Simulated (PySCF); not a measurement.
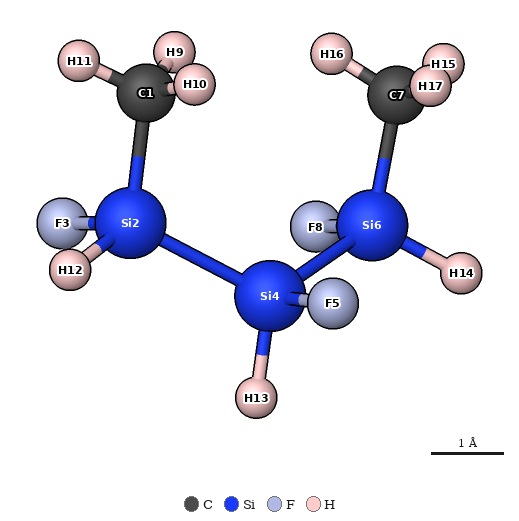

**Figure 1.** The input geometry (ball-and-stick view, seen at a tilt; atoms are numbered from 1 in the order of the input). Bond lengths as drawn: C–H 1.09 Å, C–Si 1.90 Å, F–Si 1.62 to 1.63 Å, H–Si 1.46 to 1.47 Å and Si–Si 2.32 Å.

## C2H9F3Si3: NMR shielding calculation

The run: NMR shielding calculation of C2H9F3Si3. Method and program: GIAO HSE06/6-31G* NMR shielding, non-relativistic, gas phase (PySCF 2.14.0).

The geometry comes from this level: GFN2-xTB. Figures and captions count atoms from 1; the log counts them from 0 in places.

**Input**
```
{"job": {"xc": "HSE06", "basis": "6-31G*", "kind": "nmr", "pop": false}, "charge": 0, "multiplicity": 1}
C      2.124903    -0.492166     1.213622
Si     2.002297     0.094336    -0.589644
F      2.059450    -1.253234    -1.493714
Si    -0.023001     1.095829    -1.099709
F      0.012887     2.511455    -0.285319
Si    -2.039881     0.137427    -0.483697
C     -2.075245    -0.460444     1.319817
F     -2.178937    -1.201830    -1.391263
H      1.342664    -1.209880     1.448516
H      2.033806     0.334610     1.911585
H      3.076406    -0.981115     1.404877
H      3.247437     0.765400    -0.971002
H     -0.052897     1.599386    -2.480987
H     -3.287416     0.841349    -0.790735
H     -3.027157    -0.925206     1.562569
H     -1.300802    -1.201280     1.503454
H     -1.921512     0.357393     2.017412
```

The first line tells a small driver script what to run in PySCF; the rest is the geometry in Å.

Run on 1 CPU thread, shared host.

Launch command:
```bash
OMP_NUM_THREADS=1 python <driver script> task.json out
```

**What the program printed**
```
coarse grid: 15888 points
cycle   1  E = -1248.9381163240  dE =  4.537e-01  |g| = 1.016e+00  |ddm| = 3.539e+00
cycle   2  E = -1248.6496350312  dE =  2.885e-01  |g| = 1.645e+00  |ddm| = 2.405e+00
cycle   3  E = -1249.1275637250  dE = -4.779e-01  |g| = 1.119e-01  |ddm| = 1.618e+00
cycle   4  E = -1249.1299256355  dE = -2.362e-03  |g| = 4.535e-02  |ddm| = 1.317e-01
cycle   5  E = -1249.1304563255  dE = -5.307e-04  |g| = 5.612e-03  |ddm| = 5.105e-02
cycle   6  E = -1249.1304689931  dE = -1.267e-05  |g| = 1.456e-03  |ddm| = 1.224e-02
cycle   7  E = -1249.1304693814  dE = -3.883e-07  |g| = 6.623e-04  |ddm| = 1.845e-03
final grid: 141360 points
cycle   8  E = -1249.0845486600  dE = -1.830e-05  |g| = 1.203e-02  |ddm| = 2.492e-02
cycle   9  E = -1249.0845179281  dE =  3.073e-05  |g| = 1.801e-02  |ddm| = 2.480e-02
cycle  10  E = -1249.0845752209  dE = -5.729e-05  |g| = 7.614e-04  |ddm| = 1.532e-02
cycle  11  E = -1249.0845754187  dE = -1.979e-07  |g| = 1.603e-04  |ddm| = 9.023e-04
cycle  12  E = -1249.0845754098  dE =  8.920e-09  |g| = 5.034e-05  |ddm| = 2.114e-04
cycle  13  E = -1249.0845754105  dE = -6.735e-10  |g| = 1.090e-05  |ddm| = 7.001e-05
```

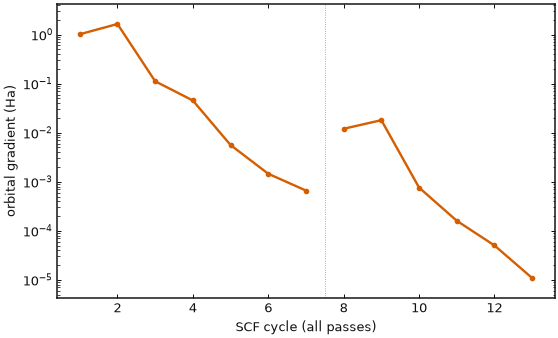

**Figure 2.** Convergence of the self-consistent field: orbital gradient against the SCF cycle. The dotted line marks the change from a coarse to the final integration grid. The first 7 cycles use a coarse grid, the final grid takes over at cycle 8, and the field converges after 13 cycles in all.

```
converged SCF energy = -1249.0845754105

GIAO shielding tensors (ppm)
atom      isotropic    diamagn.    paramagn.     s11        s22        s33       span
  0 C      192.276     253.672     -61.396    180.746    196.579    199.503     18.758
  1 Si     374.788     878.775    -503.988    318.643    367.154    438.565    119.922
  2 F      403.137     469.175     -66.038    364.192    403.470    441.748     77.557
  3 Si     375.002     879.331    -504.329    306.335    332.206    486.465    180.129
  4 F      464.967     468.824      -3.857    398.340    483.200    513.362    115.022
  5 Si     374.809     878.750    -503.941    318.723    367.195    438.508    119.785
  6 C      192.257     253.675     -61.418    180.715    196.578    199.479     18.764
  7 F      403.109     469.099     -65.990    364.239    403.433    441.654     77.415
  8 H       31.702      33.124      -1.422     27.503     30.124     37.478      9.976
  9 H       32.209      31.518       0.691     28.400     30.085     38.141      9.741
 10 H       31.452      29.025       2.428     27.125     28.566     38.666     11.542
 11 H       26.097      28.380      -2.283     23.152     24.114     31.025      7.872
 12 H       26.028      28.717      -2.689     23.207     24.880     29.997      6.790
 13 H       26.096      28.366      -2.270     23.155     24.115     31.018      7.863
 14 H       31.449      29.006       2.442     27.114     28.566     38.665     11.550
 15 H       31.699      33.107      -1.409     27.529     30.117     37.451      9.922
 16 H       32.206      31.540       0.666     28.393     30.097     38.127      9.734
```

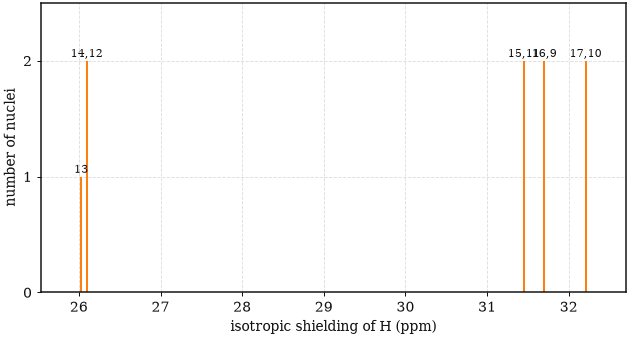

**Figure 3.** Isotropic shieldings of the hydrogen nuclei in this fixed geometry, labelled by atom number; shielding grows to the right, so chemical shift grows to the left. The least shielded is H13 (26.0 ppm), the most shielded H10 (32.2 ppm).

**Summary**

- outcome: converged
- total energy: −1249.084575 hartree
- HOMO: −7.50 eV
- LUMO: −1.92 eV
- dipole moment: 2.32 D
- isotropic shielding, C: 192.3 ppm
- isotropic shielding, Si: 374.8 to 375.0 ppm
- isotropic shielding, F: 403.1 to 465.0 ppm
- isotropic shielding, H: 26.0 to 32.2 ppm
- wall time: 41 s
- peak memory: 1 GiB

Hardware: one thread of Arm Neoverse V1. The machine was shared with other jobs.
